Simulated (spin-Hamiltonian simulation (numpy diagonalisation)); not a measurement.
# Magnetic moment of a spin-3/2 vacancy against temperature and field

Computed from a spin Hamiltonian for a spin-3/2 vacancy in a powder, as isolated centres without exchange between them. Spin S = 3/2; g = 2.0020; D = 12.1 MHz; E = 1.21 MHz. χ is taken as moment over field at 1 T.

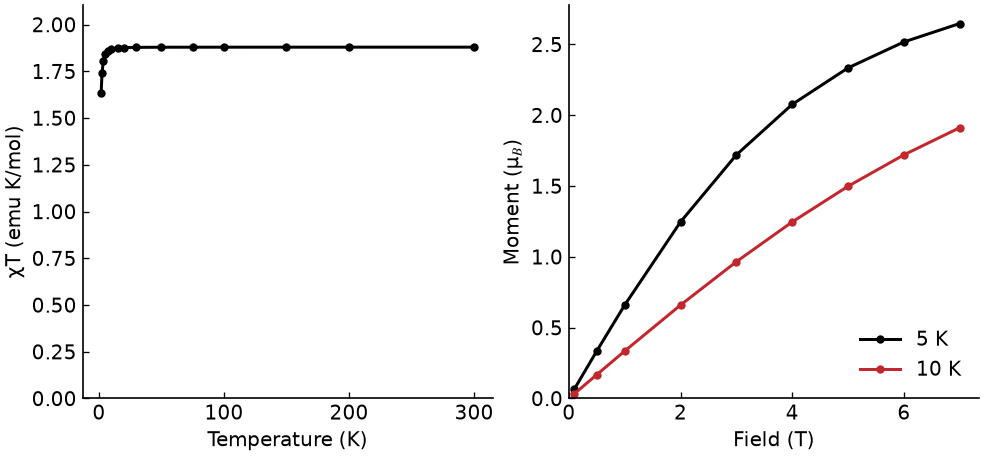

At 300 K χT is 1.879 emu K/mol, an effective moment of 3.88 μ_B. Free spins with S = 3/2 and these g values give the same: N_A μ_B² g² S(S + 1)/3k_B = 1.879. On cooling to 1.8 K it falls by 13 %. The field of 1 T used here begins to saturate the spins at such temperatures, which accounts for it. At 5 K and 7 T the moment is 2.65 μ_B, short of g S = 3.00 μ_B, as the temperature still disorders the spins.
